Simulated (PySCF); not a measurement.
# C₂H₉NSSi: core binding energies at several levels of theory, part 3 of 4

PySCF 2.14.0. Atoms count from 0.

## 8. X-ray photoelectron lines: SCAN, X2C

Job settings and geometry (Å):

```
{"job": {"kind": "xps", "basis": "pcX-1"}, "charge": 0, "multiplicity": 1}
C      1.816000    -0.574103     0.572142
N      0.832876    -0.247806    -0.432464
Si     0.111718     1.298543    -0.696281
S     -1.927072     1.056618    -1.295088
C     -2.534998     0.022484     0.077650
H      2.853807    -0.591298     0.188987
H      1.615231    -1.555411     1.035528
H      1.783775     0.173820     1.379540
H      0.738221    -0.941665    -1.166614
H      0.280944     2.024791     0.600512
H      0.673129     2.132172    -1.805720
H     -2.781850     0.636467     0.955302
H     -1.781053    -0.729168     0.350069
H     -3.443500    -0.486315    -0.271052
```

Level: delta-SCF UKS SCAN, pcX-1 on the ionised atom, pcseg-1 elsewhere, spin-free X2C.

What it wrote:

```text
ground state, core basis on atom 0 (C), 133 functions
  cycle   1  E = -825.51157906  |g| = 4.82e-01
  cycle   2  E = -825.44053155  |g| = 7.16e-01
  cycle   3  E = -825.56918665  |g| = 9.52e-02
  cycle   4  E = -825.57140180  |g| = 3.35e-02
  cycle   5  E = -825.57168503  |g| = 1.11e-02
  cycle   6  E = -825.57172295  |g| = 2.59e-03
  cycle   7  E = -825.57172195  |g| = 8.58e-04
  cycle   8  E = -825.57172311  |g| = 3.26e-04
  E(ground) = -825.62507393 Eh
hole in C 1s of atom 0
  cycle   1  E = -814.29963607  |g| = 1.50e+00
  cycle   2  E = -811.76865813  |g| = 2.40e+00
  cycle   3  E = -814.42577737  |g| = 8.49e-01
  cycle   4  E = -814.79094897  |g| = 3.73e-01
  cycle   5  E = -814.84353176  |g| = 1.27e-01
  cycle   6  E = -814.84961973  |g| = 4.08e-02
  cycle   7  E = -814.85054658  |g| = 1.03e-02
  cycle   8  E = -814.85061510  |g| = 5.11e-03
  cycle   9  E = -814.85063622  |g| = 1.56e-03
  cycle  10  E = -814.85063999  |g| = 6.14e-04
  cycle  11  E = -814.85063971  |g| = 1.87e-04
  E(ion) = -814.90294295 Eh   <S^2> = 0.7703   hole on atom = 1.000   binding energy = 291.764 eV
ground state, core basis on atom 1 (N), 133 functions
  cycle   1  E = -825.57216356  |g| = 5.18e-02
  cycle   2  E = -825.57157999  |g| = 7.22e-02
  cycle   3  E = -825.57268607  |g| = 9.07e-03
  cycle   4  E = -825.57269997  |g| = 5.46e-03
  cycle   5  E = -825.57270538  |g| = 4.66e-04
  E(ground) = -825.62450127 Eh
hole in N 1s of atom 1
  cycle   1  E = -810.00211061  |g| = 1.86e+00
  cycle   2  E = -808.44169358  |g| = 2.40e+00
  cycle   3  E = -810.51374313  |g| = 5.72e-01
  cycle   4  E = -810.60567057  |g| = 3.79e-01
  cycle   5  E = -810.70134923  |g| = 9.88e-02
  cycle   6  E = -810.70688885  |g| = 1.90e-02
  cycle   7  E = -810.70712043  |g| = 6.88e-03
  cycle   8  E = -810.70715157  |g| = 1.91e-03
  cycle   9  E = -810.70715312  |g| = 1.21e-03
  cycle  10  E = -810.70715337  |g| = 3.25e-04
  E(ion) = -810.75829107 Eh   <S^2> = 0.7640   hole on atom = 1.000   binding energy = 404.530 eV
ground state, core basis on atom 2 (Si), 145 functions
  cycle   1  E = -825.66977983  |g| = 1.85e-01
  cycle   2  E = -825.66919529  |g| = 7.04e-02
  cycle   3  E = -825.66857617  |g| = 8.33e-02
  cycle   4  E = -825.67019455  |g| = 7.51e-03
  cycle   5  E = -825.67020052  |g| = 1.34e-03
  cycle   6  E = -825.67020245  |g| = 2.00e-04
  E(ground) = -825.68236576 Eh
hole in Si 1s of atom 2
  cycle   1  E = -756.72609011  |g| = 4.35e+00
  cycle   2  E = -756.46141934  |g| = 2.26e+00
  cycle   3  E = -757.06795589  |g| = 1.00e+00
  cycle   4  E = -757.70440350  |g| = 3.45e-01
  cycle   5  E = -757.77677716  |g| = 1.15e-01
  cycle   6  E = -757.78307355  |g| = 6.84e-02
  cycle   7  E = -757.78542386  |g| = 2.15e-02
  cycle   8  E = -757.78565287  |g| = 4.61e-03
  cycle   9  E = -757.78566294  |g| = 1.35e-03
  cycle  10  E = -757.78566461  |g| = 3.69e-04
  E(ion) = -757.80720778 Eh   <S^2> = 0.7522   hole on atom = 1.000   binding energy = 1846.977 eV
hole in Si 2p of atom 2
  cycle   1  E = -821.38651111  |g| = 1.23e+00
  cycle   2  E = -820.99741837  |g| = 1.27e+00
  cycle   3  E = -821.58852298  |g| = 4.16e-01
  cycle   4  E = -821.70488753  |g| = 1.14e-01
  cycle   5  E = -821.71192387  |g| = 5.12e-02
  cycle   6  E = -821.71331699  |g| = 2.20e-02
  cycle   7  E = -821.71355341  |g| = 4.80e-03
  cycle   8  E = -821.71356385  |g| = 1.52e-03
  cycle   9  E = -821.71356577  |g| = 3.38e-04
  E(ion) = -821.73787855 Eh   <S^2> = 0.7517   hole on atom = 1.003   binding energy = 107.335 eV
  2p3/2 = 107.153 eV   2p1/2 = 107.775 eV
ground state, core basis on atom 3 (S), 145 functions
  cycle   1  E = -825.71636974  |g| = 2.63e-01
  cycle   2  E = -825.71609305  |g| = 5.43e-02
  cycle   3  E = -825.71557659  |g| = 6.87e-02
  cycle   4  E = -825.71708386  |g| = 5.89e-03
  cycle   5  E = -825.71708989  |g| = 3.72e-03
  cycle   6  E = -825.71709064  |g| = 3.64e-04
  E(ground) = -825.75556626 Eh
hole in S 1s of atom 3
  cycle   1  E = -733.49800295  |g| = 5.08e+00
  cycle   2  E = -732.28998824  |g| = 2.46e+00
  cycle   3  E = -724.30802057  |g| = 3.24e+00
  cycle   4  E = -734.65488362  |g| = 3.61e-01
  cycle   5  E = -734.68168910  |g| = 2.55e-01
  cycle   6  E = -734.71620354  |g| = 6.19e-02
  cycle   7  E = -734.71825109  |g| = 2.66e-02
  cycle   8  E = -734.71853223  |g| = 1.20e-02
  cycle   9  E = -734.71860590  |g| = 2.15e-03
  cycle  10  E = -734.71860768  |g| = 9.91e-04
  cycle  11  E = -734.71860847  |g| = 2.66e-04
  E(ion) = -734.74972127 Eh   <S^2> = 0.7514   hole on atom = 1.000   binding energy = 2476.395 eV
hole in S 2p of atom 3
  cycle   1  E = -819.05490959  |g| = 1.52e+00
  cycle   2  E = -817.56001466  |g| = 1.71e+00
  cycle   3  E = -818.93888863  |g| = 9.97e-01
  cycle   4  E = -819.46668469  |g| = 2.11e-01
  cycle   5  E = -819.49388171  |g| = 1.12e-01
  cycle   6  E = -819.49985577  |g| = 2.77e-02
  cycle   7  E = -819.50016253  |g| = 1.11e-02
  cycle   8  E = -819.50023024  |g| = 2.70e-03
  cycle   9  E = -819.50023299  |g| = 1.43e-03
  cycle  10  E = -819.50023442  |g| = 4.97e-04
  E(ion) = -819.54673799 Eh   <S^2> = 0.7531   hole on atom = 1.001   binding energy = 168.951 eV
  2p3/2 = 168.713 eV   2p1/2 = 169.957 eV
ground state, core basis on atom 4 (C), 133 functions
  cycle   1  E = -825.57119558  |g| = 4.81e-02
  cycle   2  E = -825.57041160  |g| = 7.00e-02
  cycle   3  E = -825.57173959  |g| = 6.30e-03
  cycle   4  E = -825.57174576  |g| = 3.59e-03
  cycle   5  E = -825.57175020  |g| = 1.08e-03
  cycle   6  E = -825.57175183  |g| = 1.34e-04
  E(ground) = -825.62531566 Eh
hole in C 1s of atom 4
  cycle   1  E = -814.30164774  |g| = 1.50e+00
  cycle   2  E = -812.22465698  |g| = 2.20e+00
  cycle   3  E = -814.39035879  |g| = 9.01e-01
  cycle   4  E = -814.81575493  |g| = 3.44e-01
  cycle   5  E = -814.86402359  |g| = 1.24e-01
  cycle   6  E = -814.87023760  |g| = 4.17e-02
  cycle   7  E = -814.87116140  |g| = 6.70e-03
  cycle   8  E = -814.87119650  |g| = 3.17e-03
  cycle   9  E = -814.87120610  |g| = 1.37e-03
  cycle  10  E = -814.87120883  |g| = 6.26e-04
  cycle  11  E = -814.87120800  |g| = 2.76e-04
  E(ion) = -814.92569360 Eh   <S^2> = 0.7737   hole on atom = 1.000   binding energy = 291.152 eV
```

It took 69 s on 1 thread of Arm Neoverse N1, shared host; peak memory 0.63 GiB.

The holes in one table. −ε is the ground-state orbital energy:

```csv
hole,stands for,environment,ΔSCF (eV; 2p as the shell's mean),−ε (eV),⟨S²⟩
C1s on C0,C0,methyl carbon bonded to N,291.76,274.4,0.770
N1s on N1,N1,"nitrogen bonded to C, Si, H",404.53,385.5,0.764
Si1s on Si2,Si2,"silicon bonded to N, S, 2 H",1846.98,1793.9,0.752
Si2p on Si2,Si2,"silicon bonded to N, S, 2 H",107.36,96.7,0.752
S1s on S3,S3,"sulfur bonded to C, Si",2476.40,2414.4,0.751
S2p on S3,S3,"sulfur bonded to C, Si",169.13,157.6,0.753
C1s on C4,C4,methyl carbon bonded to S,291.15,274.3,0.774
```

With the spin-orbit splitting: Si2 2p3/2 107.15, 2p1/2 107.77 eV; S3 2p3/2 168.71, 2p1/2 169.96 eV. The table gives each 2p level as the mean over the whole 2p shell (two parts 2p3/2, one part 2p1/2), which differs a little from the single hole in the log.

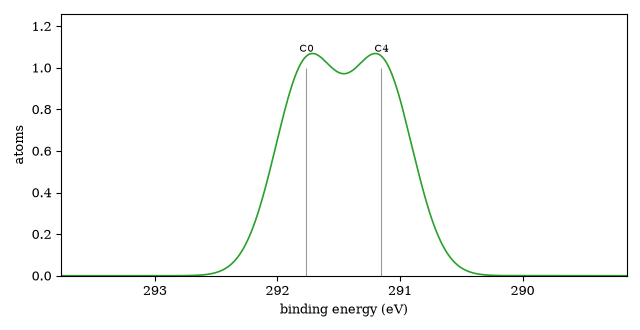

The C1s photoelectron lines, weighted by the number of atoms. Lines are broadened to a width of 0.60 eV (Gaussian).

## 9. Core-electron binding energies: SCAN, X2C

Same as in step 8 but for these lines:

```diff
@@ -1,2 +1,2 @@
-{"job": {"kind": "xps", "basis": "pcX-1"}, "charge": 0, "multiplicity": 1}
+{"job": {"kind": "xps", "basis": "def2-TZVP"}, "charge": 0, "multiplicity": 1}
 C      1.816000    -0.574103     0.572142
```

With the program's defaults for keys left out, this is: delta-SCF UKS SCAN, def2-TZVP on the ionised atom, pcseg-1 elsewhere, spin-free X2C.

What it wrote:

```text
ground state, core basis on atom 0 (C), 140 functions
  cycle   1  E = -825.52787808  |g| = 4.91e-01
  cycle   2  E = -825.45096378  |g| = 7.37e-01
  cycle   3  E = -825.58756156  |g| = 9.96e-02
  cycle   4  E = -825.59004382  |g| = 3.38e-02
  cycle   5  E = -825.59033492  |g| = 1.13e-02
  cycle   6  E = -825.59037322  |g| = 2.60e-03
  cycle   7  E = -825.59037322  |g| = 9.40e-04
  cycle   8  E = -825.59037657  |g| = 3.46e-04
  E(ground) = -825.64411708 Eh
hole in C 1s of atom 0
  cycle   1  E = -814.31758595  |g| = 1.46e+00
  cycle   2  E = -811.80711106  |g| = 2.26e+00
  cycle   3  E = -814.38508934  |g| = 8.89e-01
  cycle   4  E = -814.79672234  |g| = 3.71e-01
  cycle   5  E = -814.84796776  |g| = 1.34e-01
  cycle   6  E = -814.85489920  |g| = 4.59e-02
  cycle   7  E = -814.85611269  |g| = 1.10e-02
  cycle   8  E = -814.85619155  |g| = 5.16e-03
  cycle   9  E = -814.85621235  |g| = 1.69e-03
  cycle  10  E = -814.85621692  |g| = 7.00e-04
  cycle  11  E = -814.85621815  |g| = 2.13e-04
  E(ion) = -814.90857362 Eh   <S^2> = 0.7692   hole on atom = 1.000   binding energy = 292.129 eV
ground state, core basis on atom 1 (N), 140 functions
  cycle   1  E = -825.60302102  |g| = 2.21e-02
  cycle   2  E = -825.60298809  |g| = 2.41e-02
  cycle   3  E = -825.60313080  |g| = 3.86e-03
  cycle   4  E = -825.60313333  |g| = 2.22e-03
  cycle   5  E = -825.60313617  |g| = 6.09e-04
  cycle   6  E = -825.60313318  |g| = 1.33e-04
  E(ground) = -825.65551053 Eh
hole in N 1s of atom 1
  cycle   1  E = -810.02854338  |g| = 1.81e+00
  cycle   2  E = -808.40964365  |g| = 2.27e+00
  cycle   3  E = -810.48742941  |g| = 6.21e-01
  cycle   4  E = -810.62981229  |g| = 3.57e-01
  cycle   5  E = -810.71174025  |g| = 1.10e-01
  cycle   6  E = -810.71866671  |g| = 1.98e-02
  cycle   7  E = -810.71890901  |g| = 7.09e-03
  cycle   8  E = -810.71894377  |g| = 1.51e-03
  cycle   9  E = -810.71894504  |g| = 7.33e-04
  cycle  10  E = -810.71894491  |g| = 3.85e-04
  E(ion) = -810.77021145 Eh   <S^2> = 0.7636   hole on atom = 1.000   binding energy = 405.050 eV
ground state, core basis on atom 2 (Si), 142 functions
  cycle   1  E = -825.62220774  |g| = 5.35e-02
  cycle   2  E = -825.62182465  |g| = 5.77e-02
  cycle   3  E = -825.62264504  |g| = 1.11e-02
  cycle   4  E = -825.62268332  |g| = 2.53e-03
  cycle   5  E = -825.62268626  |g| = 8.75e-04
  cycle   6  E = -825.62268648  |g| = 3.52e-04
  E(ground) = -825.63587652 Eh
hole in Si 1s of atom 2
  cycle   1  E = -756.66205507  |g| = 2.95e+00
  cycle   2  E = -756.22602799  |g| = 1.96e+00
  cycle   3  E = -756.96412544  |g| = 9.23e-01
  cycle   4  E = -757.57020000  |g| = 2.22e-01
  cycle   5  E = -757.59865677  |g| = 7.98e-02
  cycle   6  E = -757.60231300  |g| = 3.45e-02
  cycle   7  E = -757.60290486  |g| = 1.37e-02
  cycle   8  E = -757.60299387  |g| = 3.70e-03
  cycle   9  E = -757.60300080  |g| = 9.46e-04
  cycle  10  E = -757.60300093  |g| = 4.28e-04
  E(ion) = -757.62522361 Eh   <S^2> = 0.7521   hole on atom = 1.000   binding energy = 1850.664 eV
hole in Si 2p of atom 2
  cycle   1  E = -821.34135110  |g| = 1.19e+00
  cycle   2  E = -820.85834162  |g| = 1.28e+00
  cycle   3  E = -821.51448559  |g| = 4.60e-01
  cycle   4  E = -821.65790747  |g| = 1.09e-01
  cycle   5  E = -821.66447568  |g| = 4.41e-02
  cycle   6  E = -821.66555876  |g| = 1.83e-02
  cycle   7  E = -821.66572817  |g| = 4.59e-03
  cycle   8  E = -821.66573876  |g| = 1.56e-03
  cycle   9  E = -821.66574038  |g| = 3.70e-04
  E(ion) = -821.69184585 Eh   <S^2> = 0.7515   hole on atom = 1.003   binding energy = 107.323 eV
  2p3/2 = 107.141 eV   2p1/2 = 107.753 eV
ground state, core basis on atom 3 (S), 142 functions
  cycle   1  E = -825.60810267  |g| = 4.62e-02
  cycle   2  E = -825.60766213  |g| = 5.54e-02
  cycle   3  E = -825.60859060  |g| = 1.14e-02
  cycle   4  E = -825.60861548  |g| = 3.68e-03
  cycle   5  E = -825.60861896  |g| = 8.06e-04
  cycle   6  E = -825.60861957  |g| = 2.82e-04
  E(ground) = -825.64977304 Eh
hole in S 1s of atom 3
  cycle   1  E = -733.36929396  |g| = 3.45e+00
  cycle   2  E = -731.92023828  |g| = 2.21e+00
  cycle   3  E = -726.38545066  |g| = 3.09e+00
  cycle   4  E = -734.28857336  |g| = 5.42e-01
  cycle   5  E = -734.42641129  |g| = 2.21e-01
  cycle   6  E = -734.44958508  |g| = 1.17e-01
  cycle   7  E = -734.45643757  |g| = 2.65e-02
  cycle   8  E = -734.45678508  |g| = 1.27e-02
  cycle   9  E = -734.45687055  |g| = 2.35e-03
  cycle  10  E = -734.45687325  |g| = 1.07e-03
  cycle  11  E = -734.45687324  |g| = 3.46e-04
  E(ion) = -734.49220445 Eh   <S^2> = 0.7514   hole on atom = 1.000   binding energy = 2480.524 eV
hole in S 2p of atom 3
  cycle   1  E = -818.93989266  |g| = 1.47e+00
  cycle   2  E = -817.22832547  |g| = 1.73e+00
  cycle   3  E = -818.79393337  |g| = 1.01e+00
  cycle   4  E = -819.34102932  |g| = 2.21e-01
  cycle   5  E = -819.37065408  |g| = 1.27e-01
  cycle   6  E = -819.37861482  |g| = 2.54e-02
  cycle   7  E = -819.37889619  |g| = 1.02e-02
  cycle   8  E = -819.37895186  |g| = 2.04e-03
  cycle   9  E = -819.37895428  |g| = 1.04e-03
  cycle  10  E = -819.37895520  |g| = 6.10e-04
  cycle  11  E = -819.37895642  |g| = 2.82e-04
  E(ion) = -819.42827369 Eh   <S^2> = 0.7535   hole on atom = 1.001   binding energy = 169.296 eV
  2p3/2 = 169.045 eV   2p1/2 = 170.265 eV
ground state, core basis on atom 4 (C), 140 functions
  cycle   1  E = -825.59053363  |g| = 2.98e-02
  cycle   2  E = -825.59020251  |g| = 4.45e-02
  cycle   3  E = -825.59077940  |g| = 4.15e-03
  cycle   4  E = -825.59078188  |g| = 2.38e-03
  cycle   5  E = -825.59078282  |g| = 5.38e-04
  cycle   6  E = -825.59078455  |g| = 1.23e-04
  E(ground) = -825.64491262 Eh
hole in C 1s of atom 4
  cycle   1  E = -814.31898689  |g| = 1.47e+00
  cycle   2  E = -812.26860851  |g| = 2.07e+00
  cycle   3  E = -814.36132595  |g| = 9.31e-01
  cycle   4  E = -814.81845946  |g| = 3.46e-01
  cycle   5  E = -814.86748046  |g| = 1.29e-01
  cycle   6  E = -814.87508425  |g| = 3.88e-02
  cycle   7  E = -814.87590758  |g| = 7.75e-03
  cycle   8  E = -814.87594955  |g| = 3.66e-03
  cycle   9  E = -814.87596070  |g| = 1.58e-03
  cycle  10  E = -814.87596426  |g| = 7.76e-04
  cycle  11  E = -814.87596625  |g| = 2.94e-04
  E(ion) = -814.93058091 Eh   <S^2> = 0.7726   hole on atom = 1.000   binding energy = 291.552 eV
```

Run time: 78 s. Hardware: 1 thread of Arm Neoverse N1, shared host; peak memory 0.63 GiB.

The holes in one table. −ε is the ground-state orbital energy:

```csv
hole,stands for,environment,ΔSCF (eV; 2p as the shell's mean),−ε (eV),⟨S²⟩
C1s on C0,C0,methyl carbon bonded to N,292.13,274.4,0.769
N1s on N1,N1,"nitrogen bonded to C, Si, H",405.05,385.6,0.764
Si1s on Si2,Si2,"silicon bonded to N, S, 2 H",1850.66,1794.7,0.752
Si2p on Si2,Si2,"silicon bonded to N, S, 2 H",107.35,96.6,0.752
S1s on S3,S3,"sulfur bonded to C, Si",2480.52,2415.6,0.751
S2p on S3,S3,"sulfur bonded to C, Si",169.45,157.8,0.753
C1s on C4,C4,methyl carbon bonded to S,291.55,274.3,0.773
```

With the spin-orbit splitting: Si2 2p3/2 107.14, 2p1/2 107.75 eV; S3 2p3/2 169.04, 2p1/2 170.27 eV. The table gives each 2p level as the mean over the whole 2p shell (two parts 2p3/2, one part 2p1/2), which differs a little from the single hole in the log.

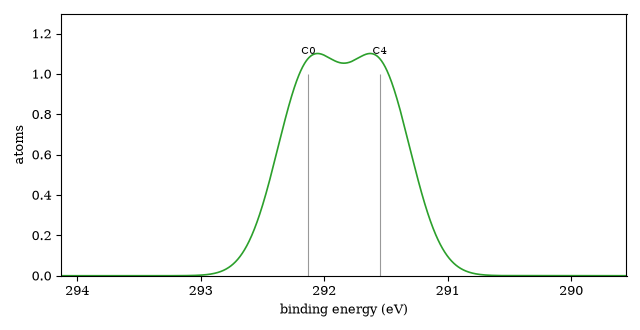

The C1s photoelectron lines, weighted by the number of atoms. Lines are broadened to a width of 0.60 eV (Gaussian).

[end of part 3 of 4]
